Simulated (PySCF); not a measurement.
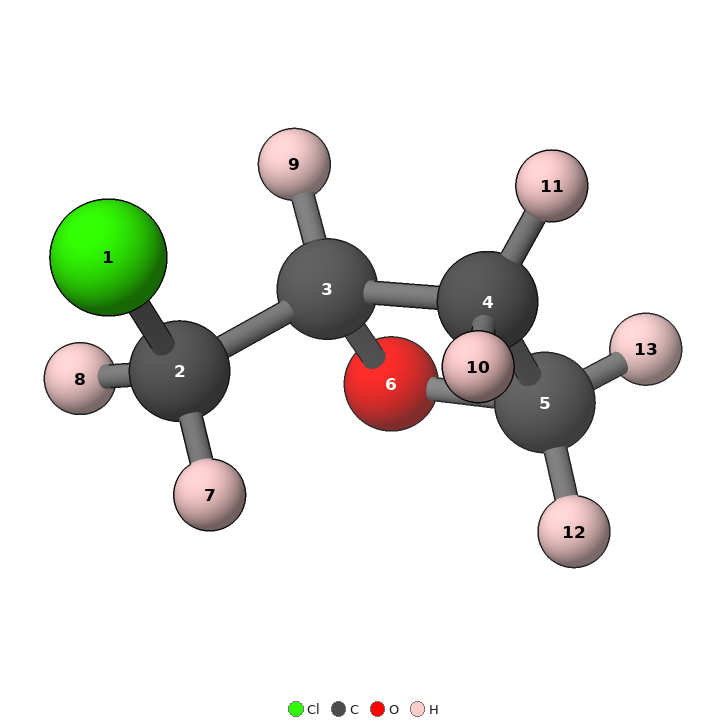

Atoms carry their numbers in the input. The geometry was computed by an optimisation with PBE0-D3(BJ)/def2-SVP. No frequency run is at hand to confirm it as a minimum.

Give these bond angles: Cl1–C2–H8, C2–C3–C4, C2–C3–H9, C3–C2–H8, C3–C4–C5, C3–C4–H10, C3–O6–C5, C4–C3–H9, C4–C5–H13, C5–C4–H10, C5–C4–H11, O6–C3–H9.

```tsv
angle	degrees
Cl1–C2–H8	108.3
C2–C3–C4	117.0
C2–C3–H9	109.3
C3–C2–H8	110.7
C3–C4–C5	84.1
C3–C4–H10	114.8
C3–O6–C5	91.9
C4–C3–H9	114.9
C4–C5–H13	115.6
C5–C4–H10	116.3
C5–C4–H11	115.7
O6–C3–H9	112.1
```

Timing: the PBE0-D3(BJ)/def2-SVP geometry optimisation behind this (13 atoms in its input) took 18 s on one thread (processor not recorded).
